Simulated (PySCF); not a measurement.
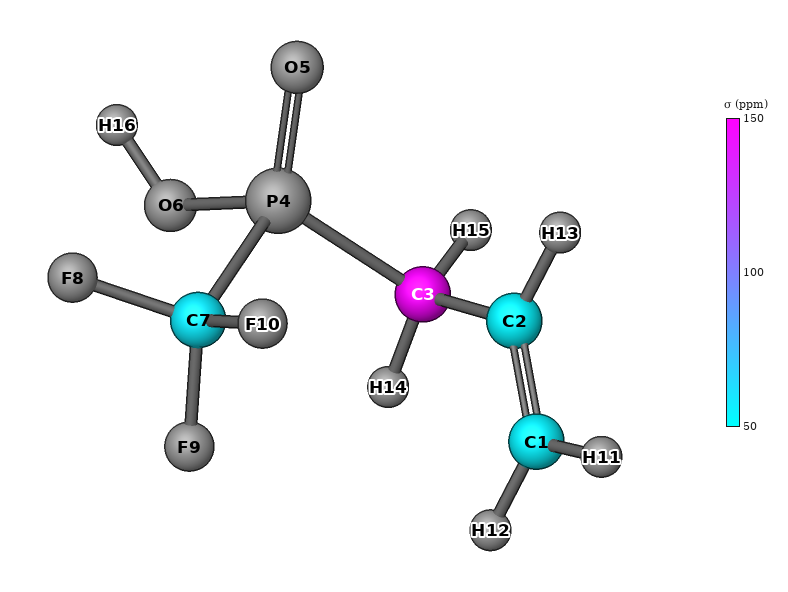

Atoms are coloured by their isotropic NMR shieldings (C only, the others grey). The computed structure is the end point of a GFN2-xTB optimisation. No frequency run is at hand to confirm it as a minimum. Level of theory: GIAO PBE0/pcSseg-1 NMR shielding, non-relativistic, gas phase (PySCF 2.14.0).

### Which C atom is the most shielded (lowest chemical shift)?

C3 (147.3 ppm).

### Which C atom is the least shielded (highest chemical shift)?

C2 (54.0 ppm).

### How wide is the range of C shifts?

93.3 ppm.

Give the isotropic NMR shieldings of the C atoms atom by atom.

| atom | σ (ppm) |
| --- | --- |
| C1 | 55.0 |
| C2 | 54.0 |
| C3 | 147.3 |
| C7 | 57.2 |

The geometry is semi-empirical. Around P such bond lengths and angles can be off by a tenth of an ångström or more and by several degrees, and values that hang on the shape move with them.

Run time: the PBE0/pcSseg-1 NMR shielding run behind this (16 atoms in its input) took 43 s of wall time on one thread of Arm Neoverse V1, with a peak memory of 0.92 GiB. The host was shared with other jobs.
